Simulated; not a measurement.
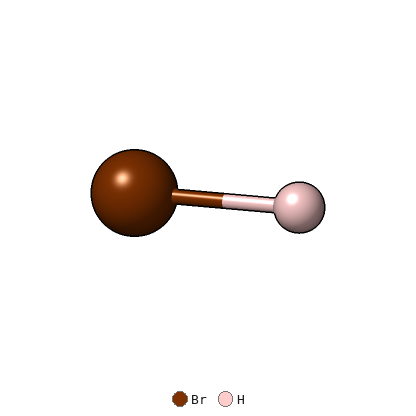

Harmonic vibrations computed with RKS PBE0-D4/def2-TZVP at a stationary point of the same level.

How many imaginary frequencies does it have?

A minimum: no imaginary frequency, and the lowest mode lies at 2669 cm⁻¹.

How many vibrational modes are there, and where do they lie?

1 modes: 2669 cm⁻¹.

Timing: the PBE0-D4/def2-TZVP vibrational analysis behind this (2 atoms in its input) needed 4.6 s (wall time) on 4 threads of Intel Xeon at 2.5 GHz. The host was shared, so the time is rough. The program was a development build.
